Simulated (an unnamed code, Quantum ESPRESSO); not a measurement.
# H on fcc sites of Cu(111): the work function of the upper face at a withheld member of a series

Method. Quantum ESPRESSO 7.5, PBE, GBRV ultrasoft. Slabs of 3 layers, covered on the upper face; adsorbates and the top layer relax in a periodic cell, the rest is held (the clean slab relaxes both outer layers); a run under open boundaries (ESM, bc1) gives both vacuum levels. Cells of one to 9 surface sites carry the coverages, on meshes of like density; cold smearing of 0.02 Ry. The slabs take the lattice constants of the bulk relaxed by the same program. The series steps the coverage.

```
 coverage  work function of the upper face (eV)
     0 ML                                4.8865
0.1111 ML                                4.8082
0.1667 ML                                4.7854
  0.25 ML                                4.7640
   0.5 ML                                4.8082
0.6667 ML                                4.7857
  0.75 ML                                4.8245
     1 ML                                4.7481
```

One more run was made and is withheld. What is the work function of the upper face at 0.3333 ML?

**Worked estimate.** The rows at 0.25 ML and 0.5 ML give a slope of (4.8082 − (4.7640))/(0.5 − (0.25)) = 0.1768, so a straight line gives 4.7787 eV. A parabola through these and the row at 0.1667 ML gives 4.7607 eV.

What the calculation gave: 4.7643 eV. The line misses by +0.0144 and the parabola by −0.0036 eV. The parabola does better, partly by luck: the series turns more than once.

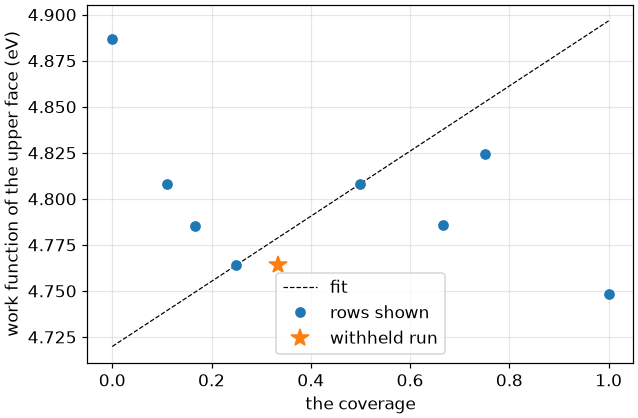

The rows shown, the fit and the withheld run.

Caveats: Thin slabs, one site and one ordered pattern a coverage; no reconstruction or subsurface sites; meshes differ a little between cells.

Wall times in the study that this comes from, which may hold more runs than are used here (Quantum ESPRESSO's pw.x, PBE, 3 to 28 atoms, k-mesh 4×4×1 to 10×10×1, cutoff 40 Ry), all on 8 MPI ranks of Arm Neoverse V1, shared host:

| run | runs | wall time |
| --- | --- | --- |
| relaxation of atoms | 9 | 12 s to 51 min each |
| SCF | 9 | 14 s to 21 min each |

[Logs are printed without paths, hosts, clocks, repeated set-up lines and the standing remarks that a program may print on its own settings, such as how far it seeks lower states.]
